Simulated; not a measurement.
A series of calculations on SiH3O and related structures

## 1. Relaxation

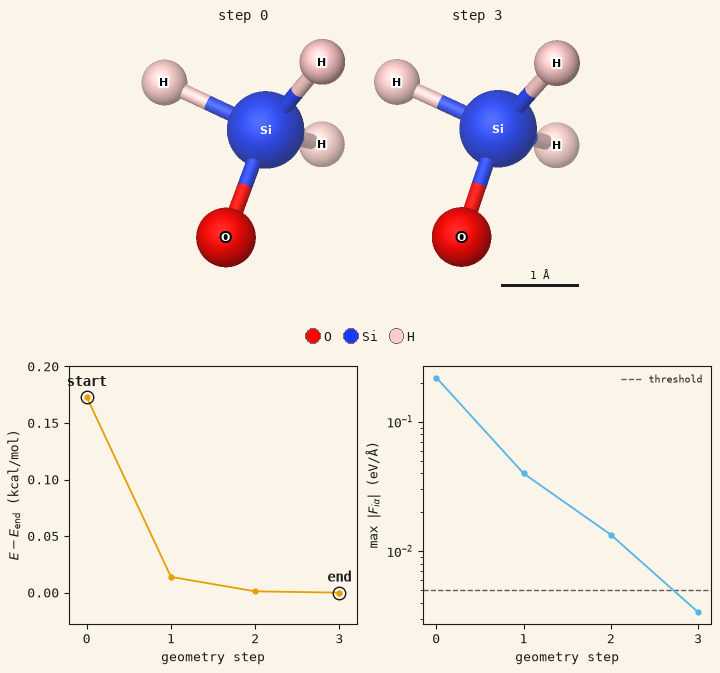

First and last geometry of a relaxation of SiH3O (multiplicity 2), with the history of the run. A ball-and-stick model, seen from a free direction.

It is one of the separated products of a reaction.

Method: UKS PBE0-D4/def2-TZVP. Set-up: force threshold 0.005 eV/Å; at most 200 steps.

Did the run converge, and what did it change?

It converged. The energy falls by 0.17 kcal/mol in 3 geometry steps. The largest force component goes from 0.22 to 0.0034 eV/Å. The atom that moves furthest after the best rigid fit is the Si atom (0.026 Å). By element the largest moves are Si 0.026 Å, O 0.022 Å, H 0.021 Å. Some distances before and after: H–Si 1.498 → 1.493 Å.

```csv
step,"E − E(0), kcal/mol","largest force component, eV/Å"
0,0.00,0.2200
1,-0.16,0.0399
2,-0.17,0.0134
3,-0.17,0.0034
```

## 2. Relaxation

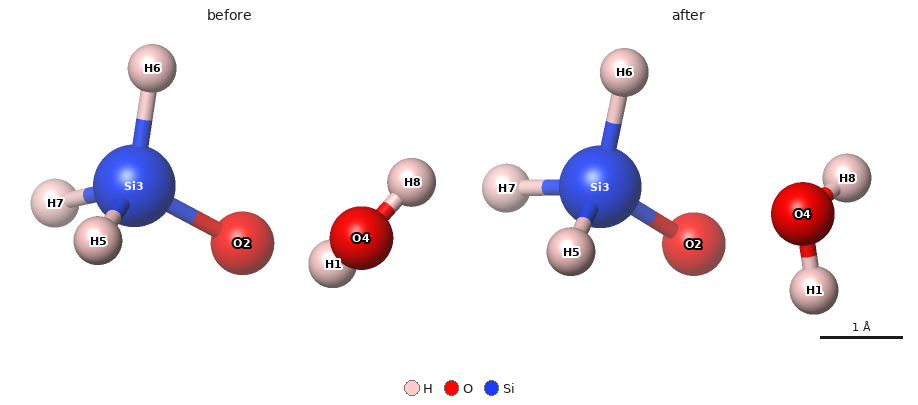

The structure of SiH5O2 (multiplicity 2) (started from a transition state, displaced along its imaginary mode) before (left) and after (right) a relaxation, at one scale.

A ball-and-stick model, seen at a tilt.

All numbers below come from UKS PBE0-D4/def2-TZVP. Settings: force threshold 0.005 eV/Å; at most 200 steps.

What changed between the two?

Answer. Over 17 accepted moves (20 points after the start) the energy falls by 46.6 kcal/mol. The largest force component goes from 18 to 0.0039 eV/Å. The line search rejected the trial steps at points 6, 10, 12 of the run, counted from 0. The forces were under the threshold at step 16 (counted from 0), but the run went on from there. The atom that moves furthest after the best rigid fit is H1 (0.68 Å). Largest moves by element: H 0.68 Å, O 0.38 Å, Si 0.11 Å. Among the contacts that change: Si3–O4 3.018 → 2.741 Å, H1–O4 0.765 → 0.962 Å, O4–H8 0.970 → 0.962 Å, Si3–H7 1.492 → 1.498 Å. Bond angles that change, for instance: H1–O4–H8 110.1° → 104.6°, O2–Si3–H6 111.2° → 114.1°, H5–Si3–H7 111.0° → 108.7°. The run took roughly 4 core-minutes on a shared host.

## 3. Reaction

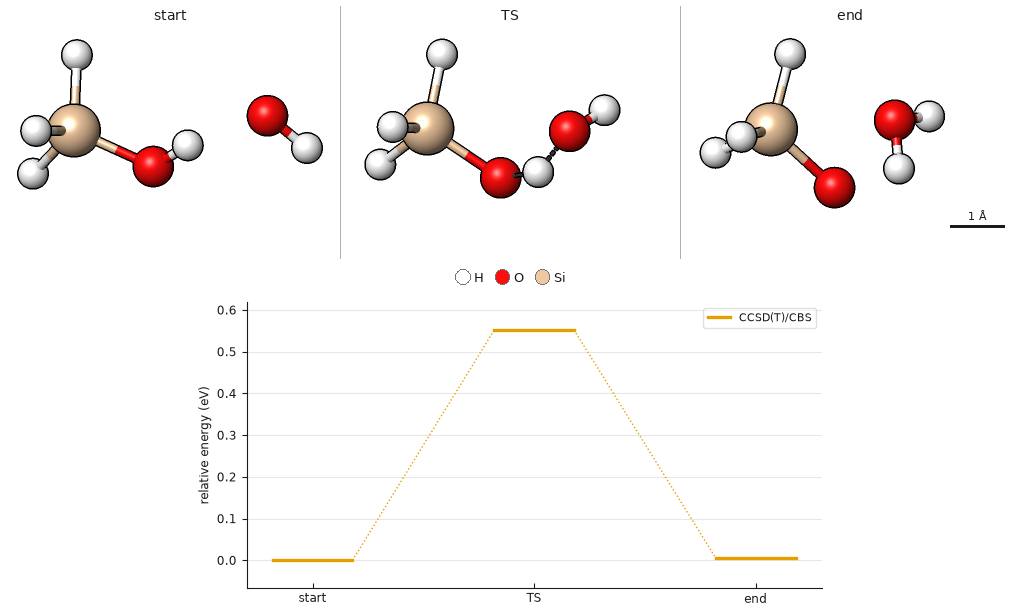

A reaction step of SiH5O2 (multiplicity 2), with its energy diagram. The picture is a ball-and-stick view, seen at a tilt. Dashed sticks mark bonds that form or break.

Stationary points at PBE0-D4/def2-TZVP, single-point energies with CCSD(T)/CBS (def2-TZVPP where no basis is named). The energies are electronic, without zero-point or thermal terms, and both ends are the minima reached downhill from the saddle, with any fragments still in contact. CCSD(T)/CBS stands for a frozen-core estimate: MP2 correlation extrapolated from def2-TZVPP and def2-QZVPP, CCSD(T) minus MP2 from the smaller set.

What happens, and what does it cost?

Answer. Counted by bonded pieces, the start holds OH + SiH₄O and the end holds H₂O + SiH₃O. From the start over the saddle to the end, a bond forms: H–O (1.93 → 1.18 → 0.96 Å). A bond breaks: H–O (0.97 → 1.14 → 2.47 Å). The saddle has one imaginary mode, 1479i cm⁻¹. With CCSD(T)/CBS the barrier is 0.55 eV from the start and 0.55 eV from the end, and the end lies 0.01 eV above the start.
